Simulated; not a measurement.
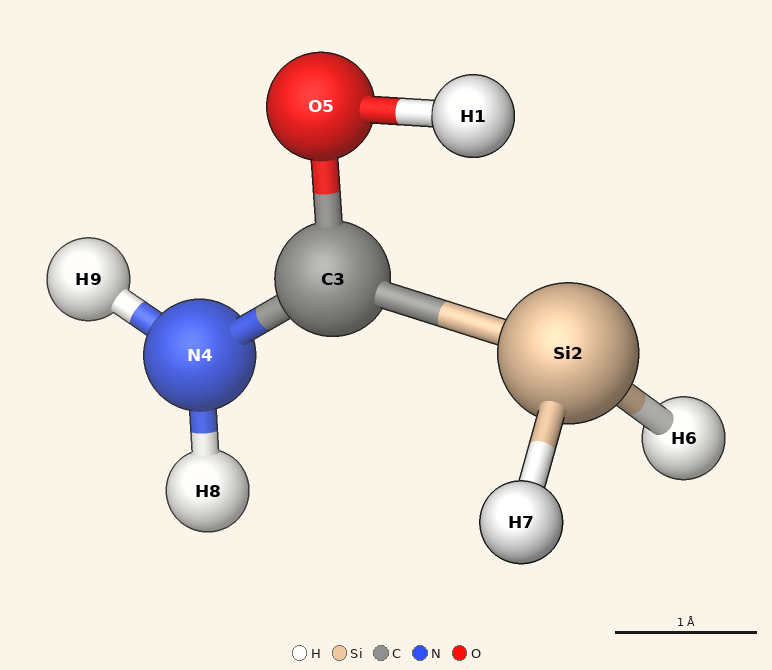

Orthographic view with a scale bar. The computed structure is the end point of a PBE0-D4/def2-TZVP saddle-point search.

Reconstruct the coordinates (Å) as seen: x to the right, y up, z towards the viewer, origin at the mean of the atomic positions.

```xyz
9
CH5NOSi
H    0.68   1.50   0.87
Si   1.36  -0.19   0.76
C   -0.32   0.34  -0.08
N   -1.27  -0.20  -0.82
O   -0.40   1.57   0.24
H    2.19  -0.80  -0.35
H    1.03  -1.40   1.59
H   -1.21  -1.17  -1.08
H   -2.06   0.34  -1.13
```

Time and hardware: the run behind this (9 atoms in its input) took 5.6 s of wall time on 4 threads of Arm Neoverse V2. The host was shared, and the program was a development build.
